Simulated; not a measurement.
## Run report: CH4Cl2Sn, molecular dynamics (part 4 of 4)

The same run, continued: CH4Cl2Sn; RKS PBE0/def2-SVP. It belongs to a series of runs on one base structure; here: dynamics from the highest image of the converged band.

Geometry of the input (Å):
```
Sn -0.4138  0.0499  0.4247
H  0.8392  0.2632  1.6870
Cl 2.1848  -0.3743  0.7425
Cl -0.5569  1.7595  -1.2108
C  -1.0120  -1.7019  -0.6723
H  -0.7876  -2.5989  -0.0797
H  -2.0880  -1.6453  -0.8880
H  -0.4439  -1.7109  -1.6130
```

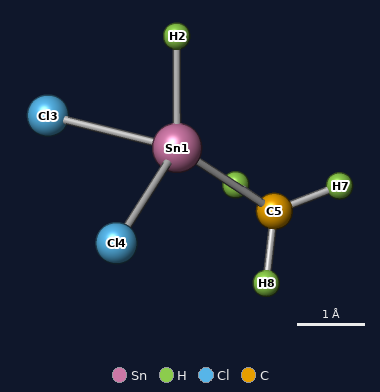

Figure 1. The geometry at step 162 of the log (ball-and-stick view, seen at a tilt; atoms are numbered from 1 in the order of the input).

Trajectory as extended XYZ, continued:
```
8
Properties=species:S:1:pos:R:3:forces:R:3 step=123 time_fs=61.5 energy=-31962.63603 temperature=1885.1
Sn   -0.3131    0.0048    0.3992   -3.8521   0.0737   0.2152
H    -1.0401    0.4421    1.9627    0.2604  -0.0741  -0.8070
Cl    1.8106   -0.2252    0.6499    4.4526  -0.4350   0.6773
Cl   -0.4255    1.7961   -1.1263   -0.2593  -0.0243   0.0126
C    -1.0869   -1.8038   -0.4814   -0.0154   0.3915   0.3435
H    -0.6255   -2.7935   -0.2702    0.1688   0.7263  -0.0566
H    -2.0716   -1.7725   -0.0301   -0.7582  -0.3926  -0.0328
H    -1.1796   -1.5741   -1.5427    0.0034  -0.2654  -0.3522
8
Properties=species:S:1:pos:R:3:forces:R:3 step=127 time_fs=63.5 energy=-31962.59227 temperature=1828.5
Sn   -0.3131    0.0038    0.3969   -4.0532   0.0921   0.5316
H    -0.7980    0.3887    2.0897   -0.1057  -0.0233  -1.1344
Cl    1.8017   -0.2192    0.6526    4.8678  -0.5613   0.5202
Cl   -0.4195    1.7988   -1.1261   -0.3028  -0.0135   0.0727
C    -1.1010   -1.8108   -0.4757   -0.6808   1.0704   0.1174
H    -0.5396   -2.7208   -0.2782    0.3208  -0.1014   0.2648
H    -2.1130   -1.8490   -0.0452   -0.0276  -0.3919  -0.1496
H    -1.1816   -1.6274   -1.5499   -0.0184  -0.0712  -0.2227
8
Properties=species:S:1:pos:R:3:forces:R:3 step=131 time_fs=65.5 energy=-31962.42993 temperature=1619.4
Sn   -0.3145    0.0029    0.3948   -4.0591   0.1348   0.7966
H    -0.5602    0.3343    2.1737   -0.5543   0.0472  -1.3296
Cl    1.7979   -0.2139    0.6559    5.1149  -0.6767   0.3049
Cl   -0.4139    1.8016   -1.1259   -0.3261   0.0028   0.1162
C    -1.1173   -1.8146   -0.4697   -0.9631   0.8500  -0.2417
H    -0.4427   -2.6494   -0.2768    0.0406  -0.1857   0.3791
H    -2.1553   -1.9400   -0.0659    0.7646  -0.2650  -0.2119
H    -1.1842   -1.6835   -1.5647   -0.0175   0.0926   0.1863
8
Properties=species:S:1:pos:R:3:forces:R:3 step=135 time_fs=67.5 energy=-31962.20190 temperature=1325.6
Sn   -0.3172    0.0020    0.3930   -3.8934   0.1684   0.9195
H    -0.3437    0.2819    2.2075   -1.0319   0.1440  -1.2965
Cl    1.7998   -0.2093    0.6596    5.1873  -0.7724   0.0443
Cl   -0.4086    1.8043   -1.1255   -0.3340   0.0146   0.1446
C    -1.1363   -1.8158   -0.4644   -0.0505   0.0158  -0.4699
H    -0.3462   -2.5835   -0.2616   -0.7809   0.2609   0.2477
H    -2.1704   -2.0411   -0.0937    0.9081  -0.0858  -0.0038
H    -1.1874   -1.7360   -1.5730   -0.0047   0.2546   0.4142
8
Properties=species:S:1:pos:R:3:forces:R:3 step=138 time_fs=69.0 energy=-31962.02893 temperature=1102.9
Sn   -0.3201    0.0014    0.3918   -3.7030   0.1749   0.8894
H    -0.2062    0.2460    2.2003   -1.3578   0.2289  -1.1056
Cl    1.8049   -0.2064    0.6623    5.1322  -0.8271  -0.1645
Cl   -0.4049    1.8063   -1.1251   -0.3331   0.0150   0.1586
C    -1.1508   -1.8165   -0.4613    0.9009  -0.3030  -0.4826
H    -0.2913   -2.5288   -0.2437   -1.2285   0.3539   0.1197
H    -2.1595   -2.1194   -0.1151    0.5806  -0.0058   0.2763
H    -1.1900   -1.7694   -1.5695    0.0088   0.3631   0.3087
8
Properties=species:S:1:pos:R:3:forces:R:3 step=142 time_fs=71.0 energy=-31961.85897 temperature=883.9
Sn   -0.3249    0.0006    0.3905   -3.4168   0.1699   0.6581
H    -0.0691    0.2061    2.1552   -1.6760   0.3499  -0.6340
Cl    1.8165   -0.2033    0.6658    4.9130  -0.8726  -0.4250
Cl   -0.4003    1.8091   -1.1244   -0.3264   0.0020   0.1717
C    -1.1675   -1.8181   -0.4585    1.5674  -0.1167  -0.2940
H    -0.2585   -2.4456   -0.2161   -1.1179  -0.0363   0.0268
H    -2.1274   -2.2241   -0.1334    0.0352   0.0526   0.5956
H    -1.1931   -1.8015   -1.5561    0.0216   0.4512  -0.0991
8
Properties=species:S:1:pos:R:3:forces:R:3 step=146 time_fs=73.0 energy=-31961.76571 temperature=763.5
Sn   -0.3309   -0.0001    0.3893   -3.1067   0.1589   0.1746
H     0.0043    0.1797    2.0865   -1.7860   0.4715   0.0686
Cl    1.8335   -0.2011    0.6689    4.4990  -0.8789  -0.6178
Cl   -0.3960    1.8118   -1.1236   -0.3183  -0.0247   0.1826
C    -1.1795   -1.8201   -0.4567    0.9149   0.2926  -0.0967
H    -0.2658   -2.3649   -0.1870   -0.1920  -0.7754   0.0638
H    -2.0924   -2.3261   -0.1299   -0.0280   0.3174   0.6015
H    -1.1954   -1.8166   -1.5461    0.0171   0.4385  -0.3766
8
Properties=species:S:1:pos:R:3:forces:R:3 step=150 time_fs=75.0 energy=-31961.73737 temperature=727.5
Sn   -0.3379   -0.0008    0.3883   -2.7070   0.1094  -0.5070
H     0.0102    0.1713    2.0208   -1.6669   0.5807   0.8884
Cl    1.8553   -0.2000    0.6713    3.8399  -0.8351  -0.7047
Cl   -0.3921    1.8146   -1.1225   -0.3147  -0.0618   0.1943
C    -1.1886   -1.8213   -0.4553    0.0076   0.3124  -0.0810
H    -0.2807   -2.3131   -0.1555    0.6489  -1.2222   0.0438
H    -2.0575   -2.4152   -0.1042    0.1953   0.7926   0.3371
H    -1.1971   -1.8153   -1.5488   -0.0031   0.3240  -0.1709
8
Properties=species:S:1:pos:R:3:forces:R:3 step=154 time_fs=77.0 energy=-31961.85307 temperature=876.6
Sn   -0.3457   -0.0014    0.3870   -2.0792  -0.0010  -1.0034
H    -0.0475    0.1849    1.9884   -1.4372   0.6382   1.4104
Cl    1.8814   -0.1997    0.6729    2.9307  -0.7371  -0.6811
Cl   -0.3885    1.8172   -1.1213   -0.3177  -0.1043   0.2046
C    -1.1973   -1.8216   -0.4540    0.5148  -0.1503   0.1009
H    -0.2747   -2.3054   -0.1237    0.3072  -0.8686  -0.3442
H    -2.0161   -2.4746   -0.0656    0.1248   1.0746   0.0785
H    -1.1990   -1.8017   -1.5576   -0.0433   0.1485   0.2343
8
Properties=species:S:1:pos:R:3:forces:R:3 step=158 time_fs=79.0 energy=-31962.10592 temperature=1202.1
Sn   -0.3543   -0.0020    0.3855   -1.2039  -0.0773  -0.7346
H    -0.1603    0.2226    2.0072   -1.2361   0.5703   1.0847
Cl    1.9105   -0.2002    0.6738    1.8789  -0.6017  -0.5805
Cl   -0.3853    1.8197   -1.1198   -0.3223  -0.1445   0.2082
C    -1.2042   -1.8223   -0.4524    1.7893  -0.4491   0.4428
H    -0.2581   -2.3301   -0.1052   -0.4443  -0.2192  -0.7949
H    -1.9712   -2.4942   -0.0234   -0.3419   0.9444   0.0070
H    -1.2027   -1.7825   -1.5582   -0.1196  -0.0229   0.3673
8
Properties=species:S:1:pos:R:3:forces:R:3 step=162 time_fs=81.0 energy=-31962.40046 temperature=1581.4
Sn   -0.3632   -0.0027    0.3837   -0.3772   0.0036   0.2272
H    -0.3203    0.2817    2.0653   -0.9728   0.3503   0.0438
Cl    1.9418   -0.2014    0.6741    0.8627  -0.4605  -0.4513
Cl   -0.3824    1.8221   -1.1180   -0.3211  -0.1775   0.2018
C    -1.2055   -1.8243   -0.4494    2.5530  -0.3284   0.6864
H    -0.2567   -2.3642   -0.1160   -0.6311   0.1283  -0.9012
H    -1.9396   -2.4782    0.0196   -0.8763   0.6095   0.0790
H    -1.2111   -1.7639   -1.5460   -0.2372  -0.1253   0.1143
8
Properties=species:S:1:pos:R:3:forces:R:3 step=165 time_fs=82.5 energy=-31962.58794 temperature=1822.9
Sn   -0.3700   -0.0032    0.3824    0.0527   0.1570   0.9759
H    -0.4652    0.3352    2.1124   -0.6657   0.1349  -0.7575
Cl    1.9659   -0.2026    0.6740    0.2053  -0.3642  -0.3565
Cl   -0.3805    1.8238   -1.1166   -0.3152  -0.1975   0.1912
C    -1.2012   -1.8266   -0.4457    2.3628  -0.1754   0.7722
H    -0.2707   -2.3875   -0.1464   -0.3120   0.0663  -0.7220
H    -1.9364   -2.4500    0.0535   -0.9813   0.5138   0.0513
H    -1.2231   -1.7528   -1.5334   -0.3466  -0.1348  -0.1546
8
Properties=species:S:1:pos:R:3:forces:R:3 step=169 time_fs=84.5 energy=-31962.74702 temperature=2028.1
Sn   -0.3790   -0.0038    0.3810    0.4026   0.3911   1.6241
H    -0.6792    0.4104    2.1480   -0.1713  -0.1344  -1.4652
Cl    1.9982   -0.2045    0.6735   -0.4998  -0.2523  -0.2446
Cl   -0.3782    1.8258   -1.1145   -0.3021  -0.2193   0.1718
C    -1.1893   -1.8300   -0.4387    1.1097   0.0076   0.6498
H    -0.2972   -2.4181   -0.2095    0.4481  -0.3789  -0.2822
H    -1.9632   -2.3944    0.0994   -0.5181   0.6600  -0.2282
H    -1.2511   -1.7423   -1.5218   -0.4691  -0.0738  -0.2254
8
Properties=species:S:1:pos:R:3:forces:R:3 step=173 time_fs=86.5 energy=-31962.82062 temperature=2123.3
Sn   -0.3879   -0.0043    0.3800    0.6288   0.5808   1.8215
H    -0.8998    0.4806    2.1290    0.3047  -0.3373  -1.7189
Cl    2.0299   -0.2068    0.6727   -1.0329  -0.1556  -0.1507
Cl   -0.3762    1.8276   -1.1123   -0.2840  -0.2360   0.1463
C    -1.1738   -1.8335   -0.4297   -0.0284   0.0596   0.2253
H    -0.3083   -2.4626   -0.2838    0.6273  -0.6066   0.0538
H    -2.0089   -2.3139    0.1365    0.2301   0.6752  -0.5103
H    -1.2966   -1.7345   -1.5175   -0.4457   0.0199   0.1330
8
Properties=species:S:1:pos:R:3:forces:R:3 step=177 time_fs=88.5 energy=-31962.85306 temperature=2164.7
Sn   -0.3966   -0.0046    0.3797    0.8282   0.7000   1.6519
H    -1.1090    0.5382    2.0452    0.6811  -0.4569  -1.6060
Cl    2.0606   -0.2092    0.6718   -1.4371  -0.0727  -0.0704
Cl   -0.3746    1.8291   -1.1098   -0.2582  -0.2452   0.1128
C    -1.1581   -1.8369   -0.4200   -0.0165  -0.2538  -0.3626
H    -0.2989   -2.5277   -0.3566   -0.2345  -0.0712   0.2404
H    -2.0468   -2.2089    0.1552    0.6593   0.2929  -0.4593
H    -1.3585   -1.7260   -1.5081   -0.2224   0.1069   0.4931
8
Properties=species:S:1:pos:R:3:forces:R:3 step=181 time_fs=90.5 energy=-31962.80587 temperature=2104.0
Sn   -0.4050   -0.0047    0.3799    1.0796   0.7244   1.1714
H    -1.2926    0.5785    1.9008    0.8862  -0.4724  -1.1791
Cl    2.0897   -0.2116    0.6708   -1.7455  -0.0023   0.0022
Cl   -0.3732    1.8304   -1.1073   -0.2212  -0.2441   0.0679
C    -1.1423   -1.8410   -0.4115    0.3420  -0.4094  -0.9245
H    -0.2980   -2.5954   -0.4200   -0.9932   0.5321   0.4549
H    -2.0612   -2.0933    0.1574    0.5613  -0.3066  -0.0496
H    -1.4287   -1.7135   -1.4811    0.0907   0.1784   0.4568
8
Properties=species:S:1:pos:R:3:forces:R:3 step=185 time_fs=92.5 energy=-31962.68615 temperature=1949.6
Sn   -0.4131   -0.0045    0.3804    1.4929   0.6037   0.4209
H    -1.4432    0.6012    1.7122    0.8175  -0.3505  -0.4688
Cl    2.1169   -0.2141    0.6698   -1.9786   0.0586   0.0703
Cl   -0.3721    1.8314   -1.1046   -0.1698  -0.2305   0.0073
C    -1.1256   -1.8464   -0.4058    0.1658  -0.0206  -1.0993
H    -0.3326   -2.6447   -0.4662   -0.9126   0.5219   0.6023
H    -2.0547   -1.9891    0.1579    0.2501  -0.8106   0.4307
H    -1.4956   -1.6942   -1.4378    0.3347   0.2281   0.0366
8
Properties=species:S:1:pos:R:3:forces:R:3 step=188 time_fs=94.0 energy=-31962.53615 temperature=1756.1
Sn   -0.4188   -0.0043    0.3810    1.9560   0.4074  -0.2284
H    -1.5356    0.6092    1.5575    0.5452  -0.1672   0.1704
Cl    2.1359   -0.2160    0.6691   -2.1128   0.0996   0.1175
Cl   -0.3714    1.8320   -1.1027   -0.1203  -0.2119  -0.0494
C    -1.1127   -1.8504   -0.4038   -0.5594   0.6535  -0.8884
H    -0.3812   -2.6689   -0.4861   -0.3293   0.0156   0.5827
H    -2.0426   -1.9301    0.1679    0.1815  -1.0261   0.5976
H    -1.5379   -1.6741   -1.4034    0.4391   0.2291  -0.3020
8
Properties=species:S:1:pos:R:3:forces:R:3 step=192 time_fs=96.0 energy=-31962.25639 temperature=1396.5
Sn   -0.4259   -0.0038    0.3816    2.6332   0.1152  -0.9201
H    -1.6422    0.6152    1.3590    0.0411   0.0972   0.8873
Cl    2.1592   -0.2183    0.6683   -2.2454   0.1480   0.1710
Cl   -0.3705    1.8326   -1.1001   -0.0410  -0.1769  -0.1342
C    -1.0975   -1.8538   -0.4036   -1.7237   1.5385  -0.4190
H    -0.4542   -2.7035   -0.4939    0.4824  -0.7566   0.4054
H    -2.0198   -1.8859    0.2005    0.3244  -1.1027   0.4776
H    -1.5795   -1.6400   -1.3680    0.5290   0.1373  -0.4680
8
Properties=species:S:1:pos:R:3:forces:R:3 step=196 time_fs=98.0 energy=-31962.02837 temperature=1102.3
Sn   -0.4321   -0.0033    0.3819    2.9344   0.0403  -1.1109
H    -1.7463    0.6242    1.1929   -0.1638   0.1651   1.1423
Cl    2.1801   -0.2205    0.6676   -2.3310   0.1867   0.2098
Cl   -0.3697    1.8330   -1.0976    0.0449  -0.1360  -0.2132
C    -1.0875   -1.8526   -0.4047   -1.8387   1.0270  -0.0964
H    -0.5119   -2.7629   -0.4861    0.4026  -0.2836   0.2302
H    -1.9848   -1.8832    0.2508    0.3887  -0.9505   0.1592
H    -1.6010   -1.6009   -1.3495    0.5629  -0.0489  -0.3209
8
Properties=species:S:1:pos:R:3:forces:R:3 step=200 time_fs=100.0 energy=-31961.83753 temperature=855.9
Sn   -0.4374   -0.0028    0.3819    2.6508   0.2504  -0.9042
H    -1.8550    0.6388    1.0695    0.1634  -0.0256   1.0152
Cl    2.1984   -0.2224    0.6672   -2.3784   0.2142   0.2324
Cl   -0.3688    1.8332   -1.0954    0.1208  -0.1002  -0.2694
C    -1.0832   -1.8483   -0.4061   -1.2447  -0.4363   0.1659
H    -0.5550   -2.8307   -0.4695    0.0324   0.9469   0.0377
H    -1.9357   -1.9164    0.3072    0.2070  -0.6134  -0.1580
H    -1.6013   -1.5637   -1.3431    0.4487  -0.2360  -0.1196
```

The PBE0/def2-SVP dynamics run behind this (8 atoms in its input) took 9.1 min of wall time on 2 threads of Arm Neoverse V1, with a peak memory of 0.22 GiB. Command: `dft run input.yaml --threads 2 --pin off --max-ram 3072MiB --backend cpu --events-out ev --progress --plain --runs-dir out`. The host was shared, so the time is rough. The program was a development build.
